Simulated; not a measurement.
ZrN$_{3}$H$_{8}$ClO: geometry relaxation (part 1 of 2)

System: ZrN$_{3}$H$_{8}$ClO.
Method: RKS PBE/def2-SVP.

It belongs to a series of runs on one base structure; here: end point A relaxed. Figures and captions count atoms from 1; the log counts them from 0 in places.

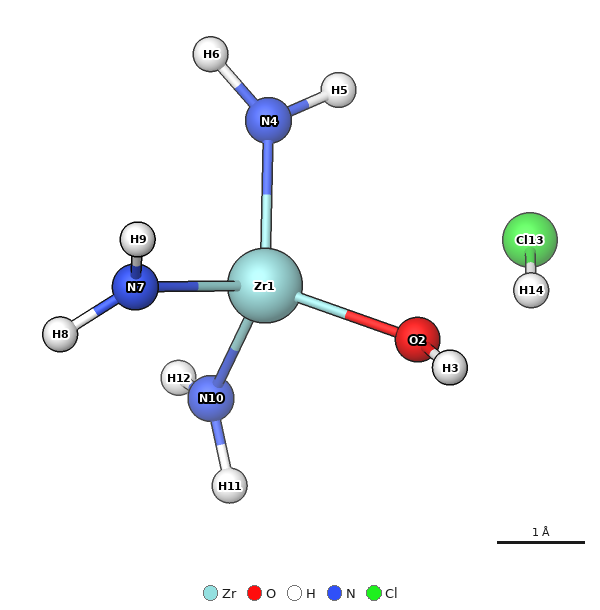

Fig. 1: The input geometry (ball-and-stick view, seen at an oblique angle; atoms are numbered from 1 in the order of the input). Sticks mark near contacts.

## Input
```yaml
crystal:
  periodic: [false, false, false]
  atoms:
    - { symbol: Zr, position_ang: [-0.143321, -0.033491, -0.019744] }
    - { symbol: O, position_ang: [-0.305068, -0.210468, 2.008214] }
    - { symbol: H, position_ang: [-0.667602, 0.249493, 2.780401] }
    - { symbol: "N", position_ang: [1.781814, -0.007227, -0.718041] }
    - { symbol: H, position_ang: [2.501275, -0.635587, -0.336676] }
    - { symbol: H, position_ang: [2.22023, 0.632944, -1.388057] }
    - { symbol: "N", position_ang: [-0.992167, 1.716528, -0.66239] }
    - { symbol: H, position_ang: [-1.785378, 1.843408, -1.300119] }
    - { symbol: H, position_ang: [-0.687329, 2.647176, -0.348792] }
    - { symbol: "N", position_ang: [-1.201297, -1.512334, -0.963969] }
    - { symbol: H, position_ang: [-2.043976, -1.95422, -0.573935] }
    - { symbol: H, position_ang: [-0.894804, -2.079374, -1.762988] }
    - { symbol: Cl, position_ang: [1.85595, -2.744762, 1.565079] }
    - { symbol: H, position_ang: [1.049073, -1.923484, 2.253718] }
basis:
  gaussian: { orbitals: def2-SVP }
hamiltonian:
  xc: pbe
relax:
  f_tol: 0.03
  max_steps: 50
output:
  orbitals: {}
```

Launch command:
```bash
dft run input.yaml --threads 4 --pin off --max-ram 5120MiB --backend cpu --events-out ev --progress --plain --runs-dir out
```

## What the program printed
```
The last accepted step is kept in [file] (removed where the run ends without a failure and the disk answers)
Engine: dft, x86_64-unknown-linux-gnu
Functional definition: PBE
  parameter kappa = 0.804
  parameter beta = 0.06672455060314922
  exchange = pbe_x(kappa = kappa, mu = beta*pi^2/3)
  correlation = pbe_c(beta = beta)
1596 factors; their error is unknown
mean field evaluation 1: about -20403.7427 eV, gradient 1.2e2 eV
mean field evaluation 2: about -20198.6722 eV, gradient 2.9e2 eV
mean field evaluation 4: about -20432.7072 eV, gradient 2.6e1 eV
mean field evaluation 8: about -20434.2513 eV, gradient 2.1e-1 eV
mean field evaluation 16: about -20434.1908 eV, gradient 7.5e-4 eV
mean field -20434.19075795 eV, -750.9426595626 hartree, gradient 1.7e-5 eV, S^2 0.000000; 0 other end points of the search recorded, 0 dependent functions left out
the calculation of the forces begins
reference -20434.19085639 eV, -750.9426631804 hartree; 33, 33 occupied and 112, 112 virtual orbitals, 1596 factors
relax step   1: F+E_penalty+E_count = -20434.19075795 eV  Δ(F+E_penalty+E_count) = +0.000e0 eV  max|allowed force component| = 7.176e-1 eV/Å  Δτ_max = 0.0000 Å  (31 SCF iters, accepted)
these checks for a lower state are left out or cut short: starts, cluster_reference, orbital_swaps, neighbouring_geometries, increment
1596 factors; their error is unknown
mean field -20434.29728871 eV, -750.9465744960 hartree, gradient 2.4e-5 eV, S^2 0.000000; 0 other end points of the search recorded, 0 dependent functions left out
[... from here on the field's lines of each further geometry are left out, up to the last ...]
relax step   2: F+E_penalty+E_count = -20434.29728871 eV  Δ(F+E_penalty+E_count) = -1.065e-1 eV  max|allowed force component| = 3.605e-1 eV/Å  Δτ_max = 0.1962 Å  (31 SCF iters, accepted)
relax step   3: F+E_penalty+E_count = -20434.36523820 eV  Δ(F+E_penalty+E_count) = -6.795e-2 eV  max|allowed force component| = 5.550e-1 eV/Å  Δτ_max = 0.1932 Å  (31 SCF iters, accepted)
relax step   4: F+E_penalty+E_count = -20434.37319535 eV  Δ(F+E_penalty+E_count) = -7.957e-3 eV  max|allowed force component| = 4.949e-1 eV/Å  Δτ_max = 0.1316 Å  (30 SCF iters, accepted)
relax step   5: F+E_penalty+E_count = -20434.38015068 eV  Δ(F+E_penalty+E_count) = -6.955e-3 eV  max|allowed force component| = 2.219e-1 eV/Å  Δτ_max = 0.0413 Å  (31 SCF iters, accepted)
relax step   6: F+E_penalty+E_count = -20434.38147877 eV  Δ(F+E_penalty+E_count) = -1.328e-3 eV  max|allowed force component| = 1.374e-1 eV/Å  Δτ_max = 0.0302 Å  (32 SCF iters, accepted)
relax step   7: F+E_penalty+E_count = -20434.38369560 eV  Δ(F+E_penalty+E_count) = -2.217e-3 eV  max|allowed force component| = 1.670e-1 eV/Å  Δτ_max = 0.0452 Å  (31 SCF iters, accepted)
relax step   8: F+E_penalty+E_count = -20434.38481724 eV  Δ(F+E_penalty+E_count) = -1.122e-3 eV  max|allowed force component| = 5.722e-2 eV/Å  Δτ_max = 0.0189 Å  (32 SCF iters, accepted)
relax step   9: F+E_penalty+E_count = -20434.38546596 eV  Δ(F+E_penalty+E_count) = -6.487e-4 eV  max|allowed force component| = 4.551e-2 eV/Å  Δτ_max = 0.0228 Å  (32 SCF iters, accepted)
relax step  10: F+E_penalty+E_count = -20434.38614333 eV  Δ(F+E_penalty+E_count) = -6.774e-4 eV  max|allowed force component| = 4.651e-2 eV/Å  Δτ_max = 0.0325 Å  (32 SCF iters, accepted)
relax step  11: F+E_penalty+E_count = -20434.38791253 eV  Δ(F+E_penalty+E_count) = -1.769e-3 eV  max|allowed force component| = 4.979e-2 eV/Å  Δτ_max = 0.0685 Å  (30 SCF iters, accepted)
relax step  12: F+E_penalty+E_count = -20434.39028000 eV  Δ(F+E_penalty+E_count) = -2.367e-3 eV  max|allowed force component| = 5.167e-2 eV/Å  Δτ_max = 0.0476 Å  (31 SCF iters, accepted)
relax step  13: F+E_penalty+E_count = -20434.39452152 eV  Δ(F+E_penalty+E_count) = -4.242e-3 eV  max|allowed force component| = 6.606e-2 eV/Å  Δτ_max = 0.0557 Å  (32 SCF iters, accepted)
relax step  14: F+E_penalty+E_count = -20434.40211367 eV  Δ(F+E_penalty+E_count) = -7.592e-3 eV  max|allowed force component| = 1.322e-1 eV/Å  Δτ_max = 0.0608 Å  (31 SCF iters, accepted)
relax step  15: F+E_penalty+E_count = -20434.41481923 eV  Δ(F+E_penalty+E_count) = -1.271e-2 eV  max|allowed force component| = 2.097e-1 eV/Å  Δτ_max = 0.0585 Å  (30 SCF iters, accepted)
relax step  16: F+E_penalty+E_count = -20434.43404887 eV  Δ(F+E_penalty+E_count) = -1.923e-2 eV  max|allowed force component| = 3.384e-1 eV/Å  Δτ_max = 0.0576 Å  (32 SCF iters, accepted)
relax step  17: F+E_penalty+E_count = -20434.55313132 eV  Δ(F+E_penalty+E_count) = -1.191e-1 eV  max|allowed force component| = 6.779e-1 eV/Å  Δτ_max = 0.1950 Å  (39 SCF iters, accepted)
relax step  18: F+E_penalty+E_count = -20434.71847050 eV  Δ(F+E_penalty+E_count) = -1.653e-1 eV  max|allowed force component| = 5.258e-1 eV/Å  Δτ_max = 0.1947 Å  (38 SCF iters, accepted)
relax step  19: F+E_penalty+E_count = -20434.77296966 eV  Δ(F+E_penalty+E_count) = -5.450e-2 eV  max|allowed force component| = 1.854e0 eV/Å  Δτ_max = 0.1949 Å  (30 SCF iters, accepted)
relax step  20: F+E_penalty+E_count = -20434.85120192 eV  Δ(F+E_penalty+E_count) = -7.823e-2 eV  max|allowed force component| = 5.286e-1 eV/Å  Δτ_max = 0.2000 Å  (29 SCF iters, accepted)
relax step  21: F+E_penalty+E_count = -20434.75899469 eV  Δ(F+E_penalty+E_count) = +9.221e-2 eV  max|allowed force component| = 1.020e0 eV/Å  Δτ_max = 0.1979 Å  (30 SCF iters, rejected (line search))
relax step  22: F+E_penalty+E_count = -20434.87871337 eV  Δ(F+E_penalty+E_count) = -2.751e-2 eV  max|allowed force component| = 3.358e-1 eV/Å  Δτ_max = 0.0988 Å  (30 SCF iters, accepted)
relax step  23: F+E_penalty+E_count = -20434.89855173 eV  Δ(F+E_penalty+E_count) = -1.984e-2 eV  max|allowed force component| = 3.598e-1 eV/Å  Δτ_max = 0.0969 Å  (32 SCF iters, accepted)
relax step  24: F+E_penalty+E_count = -20434.89463473 eV  Δ(F+E_penalty+E_count) = +3.917e-3 eV  max|allowed force component| = 8.249e-1 eV/Å  Δτ_max = 0.1481 Å  (30 SCF iters, rejected (line search))
relax step  25: F+E_penalty+E_count = -20434.91265730 eV  Δ(F+E_penalty+E_count) = -1.411e-2 eV  max|allowed force component| = 3.167e-1 eV/Å  Δτ_max = 0.0741 Å  (31 SCF iters, accepted)
relax step  26: F+E_penalty+E_count = -20434.92231380 eV  Δ(F+E_penalty+E_count) = -9.656e-3 eV  max|allowed force component| = 5.348e-1 eV/Å  Δτ_max = 0.0731 Å  (31 SCF iters, accepted)
relax step  27: F+E_penalty+E_count = -20434.93252052 eV  Δ(F+E_penalty+E_count) = -1.021e-2 eV  max|allowed force component| = 3.162e-1 eV/Å  Δτ_max = 0.1096 Å  (31 SCF iters, accepted)
relax step  28: F+E_penalty+E_count = -20434.93883478 eV  Δ(F+E_penalty+E_count) = -6.314e-3 eV  max|allowed force component| = 1.599e-1 eV/Å  Δτ_max = 0.1060 Å  (31 SCF iters, accepted)
relax step  29: F+E_penalty+E_count = -20434.95312452 eV  Δ(F+E_penalty+E_count) = -1.429e-2 eV  max|allowed force component| = 1.987e-1 eV/Å  Δτ_max = 0.1951 Å  (32 SCF iters, accepted)
relax step  30: F+E_penalty+E_count = -20434.96555454 eV  Δ(F+E_penalty+E_count) = -1.243e-2 eV  max|allowed force component| = 3.993e-1 eV/Å  Δτ_max = 0.1958 Å  (32 SCF iters, accepted)
relax step  31: F+E_penalty+E_count = -20434.98042949 eV  Δ(F+E_penalty+E_count) = -1.487e-2 eV  max|allowed force component| = 4.152e-1 eV/Å  Δτ_max = 0.1692 Å  (32 SCF iters, accepted)
relax step  32: F+E_penalty+E_count = -20434.99420880 eV  Δ(F+E_penalty+E_count) = -1.378e-2 eV  max|allowed force component| = 4.109e-1 eV/Å  Δτ_max = 0.1411 Å  (30 SCF iters, accepted)
relax step  33: F+E_penalty+E_count = -20435.00876602 eV  Δ(F+E_penalty+E_count) = -1.456e-2 eV  max|allowed force component| = 3.886e-1 eV/Å  Δτ_max = 0.1661 Å  (31 SCF iters, accepted)
relax step  34: F+E_penalty+E_count = -20435.01794898 eV  Δ(F+E_penalty+E_count) = -9.183e-3 eV  max|allowed force component| = 2.376e-1 eV/Å  Δτ_max = 0.1738 Å  (31 SCF iters, accepted)
relax step  35: F+E_penalty+E_count = -20435.02330250 eV  Δ(F+E_penalty+E_count) = -5.354e-3 eV  max|allowed force component| = 1.482e-1 eV/Å  Δτ_max = 0.0552 Å  (32 SCF iters, accepted)
relax step  36: F+E_penalty+E_count = -20435.02472506 eV  Δ(F+E_penalty+E_count) = -1.423e-3 eV  max|allowed force component| = 9.301e-2 eV/Å  Δτ_max = 0.0702 Å  (31 SCF iters, accepted)
relax step  37: F+E_penalty+E_count = -20435.02565178 eV  Δ(F+E_penalty+E_count) = -9.267e-4 eV  max|allowed force component| = 5.126e-2 eV/Å  Δτ_max = 0.0205 Å  (32 SCF iters, accepted)
relax step  38: F+E_penalty+E_count = -20435.02587234 eV  Δ(F+E_penalty+E_count) = -2.206e-4 eV  max|allowed force component| = 3.076e-2 eV/Å  Δτ_max = 0.0112 Å  (33 SCF iters, accepted)
the calculation of the forces begins
reference -20435.02608159 eV, -750.9733571403 hartree; 33, 33 occupied and 112, 112 virtual orbitals, 1596 factors
relax step  39: F+E_penalty+E_count = -20435.02598039 eV  Δ(F+E_penalty+E_count) = -1.080e-4 eV  max|allowed force component| = 1.802e-2 eV/Å  Δτ_max = 0.0056 Å  (26 SCF iters, accepted)
```

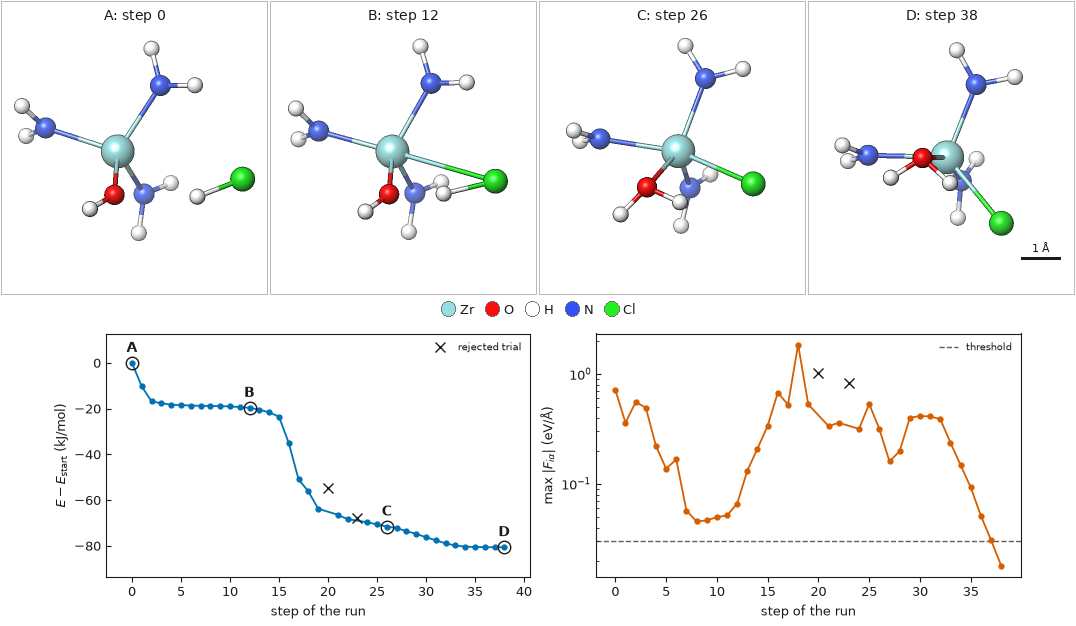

Fig. 2: Frames of the relaxation (ball-and-stick view, seen at a tilt) above the curves, on which the letters mark them (the first geometry is step 0 here and step 1 in the log).

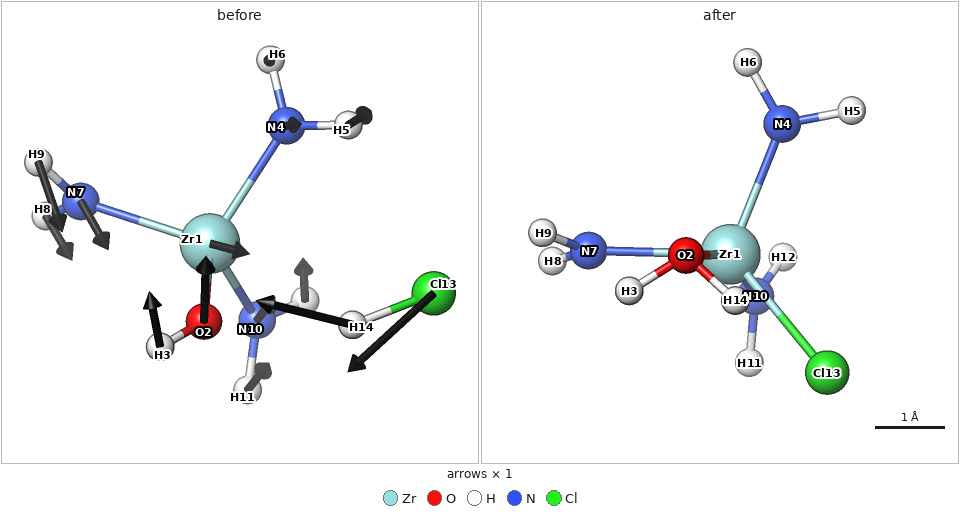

Fig. 3: Before (left) and after (right) the relaxation, at one scale (ball-and-stick view, seen at a tilt). The black arrows give the displacements, at true length. The energy falls by 80.6 kJ/mol in 38 geometry steps. Largest force component: 0.72 eV/Å at the start, 0.018 eV/Å at the end. The line search rejected the trial steps at points 20, 23 (counted from 0) and went back. The atom that moves furthest after the best rigid fit is Cl13 (1.79 Å). Largest moves by element: Cl 1.79 Å, H 1.52 Å, O 1.16 Å, N 0.93 Å, Zr 0.61 Å. Among the contacts that change: Zr1–Cl13 3.723 → 2.507 Å, O2–H14 2.197 → 0.992 Å, Cl13–H14 1.342 → 2.222 Å, Zr1–O2 2.042 → 2.477 Å. New bonds form: O2–H14 (2.20 → 0.99 Å), Zr1–Cl13 (3.72 → 2.51 Å). Bonds break: Cl13–H14 (1.34 → 2.22 Å). Among the angles that change: O2–Zr1–N10 110.7° → 161.7°, O2–Zr1–N7 110.7° → 77.4°, Zr1–O2–H3 141.2° → 109.2°. (Atoms are counted from 1 in the order of the input.)

Run time: the PBE/def2-SVP relaxation behind this (14 atoms in its input) took 61 s of wall time on 4 threads of Intel Xeon 6975P-C (Granite Rapids), with a peak memory of 0.22 GiB. The host was shared, and the program was a development build.
